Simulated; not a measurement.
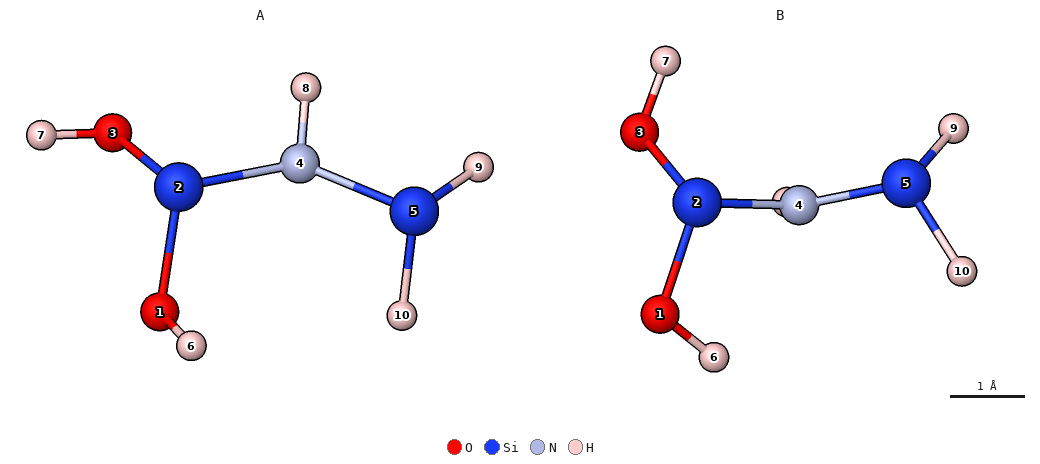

Two geometries of Si2NH5O2, drawn at one scale. One is the start of a relaxation, the other its converged end. Style: ball-and-stick. Shown at a tilt.

These are results of RKS r2SCAN-D4/STO-3G, not measurements. (no spin polarisation; force threshold 0.015 eV/Å; at most 40 steps)

### Which one is relaxed?

Structure A is the relaxed one. The run was meant to prepare an end point of a later path (inversion) calculation, from a guessed geometry; whether the relaxed structure still is that end point isn't judged here. H8 moves most after the best rigid fit: 1.79 Å. By element the largest moves are H 1.79 Å, N 0.64 Å, Si 0.54 Å, O 0.44 Å. Some distances before and after: Si2–Si5 2.866 → 3.214 Å, N4–Si5 1.542 → 1.756 Å, Si2–N4 1.576 → 1.784 Å, O1–Si2 1.610 → 1.736 Å. Bond angles that change, for instance: N4–Si5–H10 113.3° → 100.9°, Si2–O3–H7 114.2° → 103.8°, Si2–O1–H6 111.3° → 104.2°. Among other motions, groups turn about Si2–O3 by about 105°, O1–Si2 by about 80°, Si2–N4 by about 75°. Over 31 accepted moves (36 points after the start) the energy falls by 3.798 eV. Largest force component: 9.5 eV/Å at the start, 0.013 eV/Å at the end. The line search rejected the trial steps at points 13, 16, 18, 25, 28 of the run, counted from 0. The run took 4.1 min on 1 thread of Arm Neoverse V1 (shared host), peak memory 0.14 GiB.

Limits of the set-up: STO-3G is a minimal basis, so the numbers are rough.
